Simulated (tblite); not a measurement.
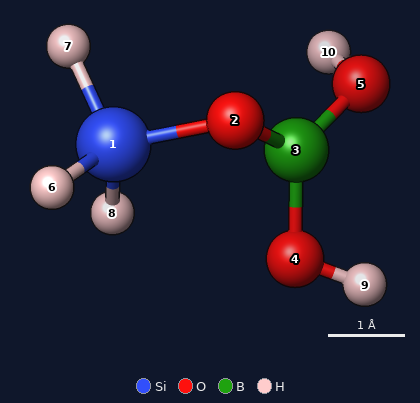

Fig. 1: The structure as given in the input (ball-and-stick view, seen at a tilt; atoms are numbered from 1 in the order of the input).

# Geometry relaxation of BSiH5O3 (part 1 of 2)

System: BSiH5O3, SMILES OB(O)O[SiH3].
Method: GFN2-xTB geometry optimisation, gas phase (tblite 0.8.0).

**Output**
```
step      E/eV     max force
  0    -485.54796    3.679
  1    -485.94236    2.608
  2    -486.21565    1.746
  3    -486.27308    0.681
  4    -486.31752    0.591
  5    -486.46903    1.498
  6    -486.54628    1.148
  7    -486.67863    0.641
  8    -486.71428    0.619
  9    -486.76339    0.670
 10    -486.81873    0.896
 11    -486.88013    0.827
 12    -486.97763    0.818
 13    -487.03655    0.793
 14    -487.04830    1.113
 15    -487.07577    0.423
 16    -487.09353    0.345
 17    -487.12662    0.459
 18    -487.14025    0.450
 19    -487.15830    0.396
 20    -487.17252    0.302
 21    -487.18179    0.279
 22    -487.18750    0.224
 23    -487.19201    0.209
 24    -487.19630    0.203
 25    -487.20190    0.214
 26    -487.21044    0.234
 27    -487.21971    0.352
 28    -487.23219    0.438
 29    -487.24300    0.372
 30    -487.25226    0.368
 31    -487.25682    0.154
 32    -487.25965    0.390
 33    -487.26372    0.237
 34    -487.26667    0.248
 35    -487.26931    0.133
 36    -487.27125    0.153
 37    -487.27446    0.129
 38    -487.27622    0.123
 39    -487.27719    0.098
 40    -487.27784    0.072
 41    -487.27836    0.064
 42    -487.27874    0.045
 43    -487.27900    0.052
 44    -487.27925    0.053
 45    -487.27952    0.051
 46    -487.27978    0.045
 47    -487.28000    0.043
 48    -487.28026    0.072
 49    -487.28066    0.089
 50    -487.28116    0.083
 51    -487.28162    0.053
 52    -487.28202    0.057
 53    -487.28246    0.078
 54    -487.28309    0.103
 55    -487.28395    0.100
 56    -487.28473    0.056
 57    -487.28514    0.039
 58    -487.28535    0.038
 59    -487.28551    0.037
 60    -487.28567    0.029
 61    -487.28582    0.035
 62    -487.28600    0.045
 63    -487.28617    0.037
 64    -487.28628    0.020
 65    -487.28631    0.011
 66    -487.28633    0.012
 67    -487.28634    0.016
 68    -487.28636    0.016
 69    -487.28638    0.009
 70    -487.28639    0.005
```

**Trajectory as extended XYZ (Å, eV, eV/Å), 36 frames, from step=0 to step=70**
```
10
Properties=species:S:1:pos:R:3:forces:R:3 step=0 energy=-485.54796
Si    1.5849   -0.1333    0.1018   -0.1030   0.3540  -0.7420
O     0.4595    0.0709   -1.1652   -1.6910   0.1920   3.2620
B    -0.8640    0.1093   -0.5101    0.1260  -1.1840  -0.8680
O    -1.2576   -1.1627    0.1214   -0.6680   2.0490  -1.9590
O    -1.7787    1.2022   -0.5785    1.6550  -0.9690   1.0300
H     2.6825   -1.0506   -0.2175   -0.3050   0.0240  -0.3390
H     2.1628    1.2065    0.3792   -0.2270  -0.1970  -0.1320
H     0.8875   -0.6207    1.2900    0.1240   0.0340   0.0720
H    -2.1690   -1.4234   -0.1697    1.1860   0.4710   0.7130
H    -1.6928    1.8389    0.1657   -0.0960  -0.7750  -1.0370
10
Properties=species:S:1:pos:R:3:forces:R:3 step=2 energy=-486.21565
Si    1.5812   -0.1193    0.0793    0.2540  -0.0860   0.6330
O     0.3851    0.0823   -1.0116    1.1820   0.3500   0.1320
B    -0.8681    0.0601   -0.5448   -0.6160   0.8650  -0.0130
O    -1.2628   -1.0677    0.0321   -0.4980  -1.6730  -0.0230
O    -1.7031    1.1408   -0.5517   -0.3380   0.4820  -0.1880
H     2.6649   -1.0495   -0.2384   -0.2830  -0.0130  -0.4300
H     2.1515    1.1986    0.3712   -0.0570   0.1040  -0.1280
H     0.8983   -0.6174    1.2907    0.3130   0.0550   0.0120
H    -2.1397   -1.4046   -0.1408   -0.1660   0.2110   0.3580
H    -1.6922    1.8137    0.1311    0.2100  -0.2950  -0.3530
10
Properties=species:S:1:pos:R:3:forces:R:3 step=4 energy=-486.31752
Si    1.5902   -0.1214    0.0989    0.2420   0.0210   0.3650
O     0.4099    0.0937   -1.0029   -0.1160   0.3090   0.4830
B    -0.8808    0.0744   -0.5437    0.1610  -0.2910   0.0590
O    -1.2665   -1.1036    0.0255    0.1900  -0.1340  -0.5430
O    -1.7129    1.1512   -0.5601   -0.2220  -0.1420  -0.4160
H     2.6561   -1.0503   -0.2527   -0.1730  -0.0690  -0.3950
H     2.1500    1.2022    0.3674    0.0130   0.1390  -0.0580
H     0.9079   -0.6161    1.2927    0.2040  -0.0290   0.2310
H    -2.1532   -1.4007   -0.1306   -0.4730   0.0730   0.2680
H    -1.6857    1.8078    0.1225    0.1740   0.1230   0.0050
10
Properties=species:S:1:pos:R:3:forces:R:3 step=6 energy=-486.54628
Si    1.6452   -0.1177    0.1841    0.1080   0.1700  -0.3980
O     0.4364    0.1693   -0.8499   -0.9770   0.1390   0.0260
B    -0.9019    0.0619   -0.5508    0.8530  -0.7640   0.0910
O    -1.2721   -1.1859   -0.0995   -0.6870   0.5930  -0.5770
O    -1.7341    1.1413   -0.6133   -0.4330  -0.5400  -0.1360
H     2.6016   -1.0604   -0.3517    0.0990  -0.1570  -0.2240
H     2.1438    1.2274    0.3467    0.3850   0.3530   0.1940
H     0.9643   -0.6167    1.3323   -0.0160  -0.3290   0.9350
H    -2.2232   -1.3688   -0.0544    0.4830   0.2010   0.0900
H    -1.6450    1.7867    0.0734    0.1860   0.3350  -0.0010
10
Properties=species:S:1:pos:R:3:forces:R:3 step=8 energy=-486.71428
Si    1.6851   -0.1068    0.2226   -0.2850  -0.0020  -0.0680
O     0.4130    0.2324   -0.7203    0.1590  -0.0270  -0.2110
B    -0.8943    0.0235   -0.5557   -0.3980   0.3050  -0.0040
O    -1.3190   -1.2133   -0.2242   -0.0530  -0.1730  -0.0440
O    -1.7636    1.1001   -0.6418   -0.3160  -0.3450   0.4060
H     2.5616   -1.0735   -0.4388   -0.0390   0.0810   0.0320
H     2.1631    1.2644    0.3425    0.3880   0.0200   0.2050
H     1.0137   -0.6343    1.4123    0.4340  -0.0670   0.2810
H    -2.2416   -1.3312    0.0034   -0.0300   0.1160  -0.1750
H    -1.6028    1.7759    0.0172    0.1400   0.0920  -0.4220
10
Properties=species:S:1:pos:R:3:forces:R:3 step=10 energy=-486.81873
Si    1.6888   -0.0977    0.2414    0.0530   0.0500   0.3160
O     0.3906    0.2776   -0.6407    0.0650  -0.0750  -0.1800
B    -0.9137    0.0099   -0.5589   -0.4150   0.0710  -0.0160
O    -1.3710   -1.2389   -0.3262    0.8200  -0.3460  -0.1030
O    -1.8212    1.0333   -0.6181   -0.2630   0.2630   0.6210
H     2.5261   -1.0736   -0.5009   -0.2240   0.3150   0.2590
H     2.2206    1.2939    0.3624    0.0910  -0.5710   0.1170
H     1.0977   -0.6562    1.5075    0.5760   0.1940  -0.3570
H    -2.2461   -1.2897    0.0236   -0.6950  -0.0160  -0.0850
H    -1.5568    1.7786   -0.0730   -0.0070   0.1140  -0.5710
10
Properties=species:S:1:pos:R:3:forces:R:3 step=12 energy=-486.97763
Si    1.6648   -0.0855    0.2498    0.2000   0.1990   0.3910
O     0.3571    0.2899   -0.6356    0.0180   0.0240   0.1590
B    -0.9574    0.0068   -0.5592   -0.0010  -0.2940   0.1240
O    -1.3907   -1.2664   -0.3895    0.7090  -0.1550  -0.1090
O    -1.9067    0.9780   -0.5102    0.2570   0.5180   0.4070
H     2.4899   -1.0417   -0.5071   -0.1560   0.1620   0.1120
H     2.3059    1.2715    0.4092   -0.2770  -0.6470  -0.0340
H     1.2275   -0.6662    1.5767    0.2770   0.3070  -0.6170
H    -2.2533   -1.2541   -0.0069   -0.7780  -0.2510  -0.0290
H    -1.5220    1.8049   -0.2102   -0.2500   0.1380  -0.4050
10
Properties=species:S:1:pos:R:3:forces:R:3 step=14 energy=-487.04830
Si    1.6490   -0.0709    0.2602    0.0210   0.0320  -0.1630
O     0.3445    0.2821   -0.6532   -0.0600   0.1290   0.3420
B    -0.9809    0.0038   -0.5518    0.3570  -0.2260   0.3320
O    -1.3746   -1.2842   -0.3927   -0.4820   0.1580   0.2090
O    -1.9356    0.9697   -0.4220    0.7820   0.7820   0.1240
H     2.4719   -1.0122   -0.4826    0.0250  -0.0900  -0.1310
H     2.3345    1.2162    0.4349   -0.1590  -0.0050  -0.0380
H     1.3022   -0.6514    1.5638   -0.0810   0.0830  -0.0710
H    -2.2747   -1.2569   -0.0459    0.1200  -0.4080  -0.3220
H    -1.5213    1.8409   -0.2937   -0.5220  -0.4550  -0.2810
10
Properties=species:S:1:pos:R:3:forces:R:3 step=16 energy=-487.09353
Si    1.6542   -0.0710    0.2539    0.1070  -0.1880  -0.1550
O     0.3510    0.2833   -0.6420   -0.0150   0.0950   0.1250
B    -0.9647   -0.0004   -0.5392    0.0490   0.0570   0.3050
O    -1.3762   -1.2776   -0.3740   -0.1740  -0.0390   0.0900
O    -1.9036    0.9838   -0.4322    0.0830  -0.1080   0.0640
H     2.4781   -1.0183   -0.4824    0.0250  -0.0730  -0.1210
H     2.3121    1.2124    0.4257    0.0350   0.2380   0.0020
H     1.2798   -0.6434    1.5418   -0.0630  -0.0130   0.1220
H    -2.2803   -1.2804   -0.0533   -0.0500  -0.2490  -0.2340
H    -1.5353    1.8486   -0.2812    0.0020   0.2800  -0.1990
10
Properties=species:S:1:pos:R:3:forces:R:3 step=18 energy=-487.14025
Si    1.6715   -0.0764    0.2505    0.1550  -0.0810   0.1370
O     0.3448    0.3095   -0.5836    0.0680  -0.1510  -0.0210
B    -0.9556   -0.0123   -0.4919   -0.3610   0.2090   0.1690
O    -1.4015   -1.2901   -0.3861    0.2850   0.0930   0.0870
O    -1.8801    0.9843   -0.3975   -0.1450   0.2690   0.0450
H     2.4655   -1.0220   -0.5118    0.0700  -0.1160  -0.1460
H     2.3149    1.2153    0.4290    0.0890   0.1870  -0.0310
H     1.3080   -0.6345    1.5514    0.0020  -0.0540   0.0750
H    -2.3094   -1.3207   -0.0893   -0.1360  -0.0810  -0.1880
H    -1.5431    1.8841   -0.3536   -0.0270  -0.2760  -0.1280
10
Properties=species:S:1:pos:R:3:forces:R:3 step=20 energy=-487.17252
Si    1.6859   -0.0844    0.2499    0.0320   0.2050   0.1560
O     0.3408    0.3075   -0.5662   -0.0630  -0.2290   0.1870
B    -0.9709   -0.0022   -0.4430   -0.0240   0.1310  -0.0680
O    -1.4020   -1.2894   -0.3730    0.0260   0.2290   0.1840
O    -1.8865    1.0021   -0.3565   -0.1610   0.0750  -0.0460
H     2.4663   -1.0299   -0.5321    0.0290  -0.0570  -0.0980
H     2.3320    1.2254    0.4356   -0.0350  -0.1130  -0.0930
H     1.3334   -0.6331    1.5650    0.0460  -0.0340  -0.0460
H    -2.3326   -1.3581   -0.1443    0.1250  -0.0040  -0.1790
H    -1.5514    1.8991   -0.4184    0.0240  -0.2050   0.0030
10
Properties=species:S:1:pos:R:3:forces:R:3 step=22 energy=-487.18750
Si    1.6942   -0.0814    0.2551    0.0000  -0.0070  -0.0090
O     0.3370    0.2915   -0.5530   -0.0520  -0.0290   0.2160
B    -0.9819    0.0127   -0.4245    0.0960  -0.0330  -0.0630
O    -1.3967   -1.2754   -0.3530   -0.0710   0.0610   0.1360
O    -1.9004    1.0136   -0.3427   -0.1080  -0.1570  -0.0880
H     2.4705   -1.0366   -0.5439   -0.0850   0.1110   0.0380
H     2.3386    1.2281    0.4327   -0.0230  -0.0880  -0.0890
H     1.3428   -0.6356    1.5684    0.0730  -0.0210  -0.0470
H    -2.3355   -1.3749   -0.1797    0.0970   0.0320  -0.1100
H    -1.5533    1.8954   -0.4424    0.0730   0.1310   0.0160
10
Properties=species:S:1:pos:R:3:forces:R:3 step=24 energy=-487.19630
Si    1.7065   -0.0805    0.2642   -0.0340  -0.1710  -0.0770
O     0.3321    0.2880   -0.5081   -0.0250   0.1120   0.0560
B    -0.9852    0.0178   -0.4146   -0.0480  -0.0620   0.0560
O    -1.4002   -1.2675   -0.3446    0.1230  -0.0860   0.0700
O    -1.9096    1.0168   -0.3453    0.0010  -0.1030  -0.1570
H     2.4624   -1.0359   -0.5611   -0.0940   0.1540   0.0930
H     2.3393    1.2283    0.4216    0.0620   0.0190  -0.0580
H     1.3576   -0.6387    1.5717    0.1090  -0.0510   0.0320
H    -2.3375   -1.3832   -0.2036   -0.1180   0.0460  -0.0610
H    -1.5503    1.8921   -0.4633    0.0230   0.1420   0.0450
10
Properties=species:S:1:pos:R:3:forces:R:3 step=26 energy=-487.21044
Si    1.7246   -0.0909    0.2771   -0.1530   0.1040   0.0460
O     0.3222    0.3012   -0.4217   -0.0980   0.1130  -0.1140
B    -0.9907    0.0161   -0.3973   -0.1220  -0.0050   0.1470
O    -1.4055   -1.2709   -0.3349    0.1490  -0.0520   0.0520
O    -1.9192    1.0187   -0.3730    0.0690  -0.1060  -0.1970
H     2.4374   -1.0223   -0.5875    0.0500  -0.0310  -0.0230
H     2.3444    1.2314    0.3969    0.0960  -0.0510  -0.0190
H     1.3934   -0.6495    1.5845    0.1640  -0.0910   0.1020
H    -2.3479   -1.3859   -0.2367   -0.1300   0.0440  -0.0620
H    -1.5438    1.8892   -0.4904   -0.0250   0.0740   0.0680
10
Properties=species:S:1:pos:R:3:forces:R:3 step=28 energy=-487.23219
Si    1.7379   -0.0998    0.3044   -0.2480   0.3450   0.1070
O     0.2918    0.3327   -0.2745   -0.1330   0.0170  -0.1370
B    -1.0108    0.0129   -0.3590    0.0240   0.0900   0.1550
O    -1.4097   -1.2823   -0.3073   -0.2400   0.1170   0.0330
O    -1.9412    1.0161   -0.4429    0.2270  -0.0340  -0.1780
H     2.3914   -0.9922   -0.6325    0.1020  -0.1830  -0.0990
H     2.3701    1.2277    0.3497    0.0630  -0.1480   0.0610
H     1.4857   -0.6818    1.6216    0.1970  -0.0530   0.0290
H    -2.3665   -1.3772   -0.3074    0.1770  -0.0240  -0.0530
H    -1.5336    1.8811   -0.5351   -0.1690  -0.1260   0.0810
10
Properties=species:S:1:pos:R:3:forces:R:3 step=30 energy=-487.25226
Si    1.7246   -0.0924    0.3210    0.0430   0.0530   0.0410
O     0.2640    0.3544   -0.1992    0.0800   0.0090  -0.0130
B    -1.0247    0.0136   -0.3272    0.0360   0.0460  -0.0110
O    -1.4159   -1.2831   -0.2776   -0.3480   0.1210   0.0030
O    -1.9444    1.0070   -0.5032    0.0210   0.0870  -0.0710
H     2.3654   -0.9732   -0.6523   -0.0360  -0.1050   0.0110
H     2.3942    1.2116    0.3221    0.0220  -0.0320   0.1090
H     1.5611   -0.7078    1.6433    0.1280   0.0380  -0.0900
H    -2.3713   -1.3689   -0.3591    0.2250  -0.0810  -0.0010
H    -1.5379    1.8761   -0.5510   -0.1690  -0.1350   0.0230
10
Properties=species:S:1:pos:R:3:forces:R:3 step=32 energy=-487.25965
Si    1.7258   -0.0873    0.3334    0.0970  -0.1610  -0.1450
O     0.2500    0.3638   -0.1408    0.1190   0.0100   0.0810
B    -1.0356    0.0222   -0.2945   -0.0200   0.0890  -0.1580
O    -1.4303   -1.2704   -0.2487   -0.3810  -0.0710  -0.0350
O    -1.9499    1.0072   -0.5368   -0.0610  -0.1120   0.0010
H     2.3464   -0.9694   -0.6687   -0.1350   0.0000   0.1260
H     2.4128    1.2006    0.3103    0.0330   0.0790   0.1180
H     1.6225   -0.7210    1.6507    0.0780   0.0450  -0.0640
H    -2.3747   -1.3827   -0.4120    0.3260   0.0150   0.0810
H    -1.5520    1.8744   -0.5757   -0.0560   0.1070  -0.0050
10
Properties=species:S:1:pos:R:3:forces:R:3 step=34 energy=-487.26667
Si    1.7307   -0.0888    0.3359    0.0140  -0.0540  -0.0920
O     0.2463    0.3708   -0.1101   -0.0240  -0.0610   0.0560
B    -1.0399    0.0268   -0.2905    0.0290   0.0100  -0.1050
O    -1.4445   -1.2651   -0.2429    0.2430  -0.0030   0.0520
O    -1.9563    1.0029   -0.5546    0.0250  -0.0130   0.0010
H     2.3298   -0.9689   -0.6719   -0.0930  -0.0530   0.0460
H     2.4244    1.1973    0.3129    0.0110   0.0560   0.1020
H     1.6590   -0.7252    1.6527    0.0490   0.0350  -0.0440
H    -2.3721   -1.3858   -0.4280   -0.1690   0.0000  -0.0050
H    -1.5624    1.8732   -0.5865   -0.0850   0.0830  -0.0120
```

The GFN2-xTB geometry optimisation behind this (10 atoms in its input) took 0.62 s of wall time on one thread of AMD EPYC 9R45. The host was shared with other jobs.
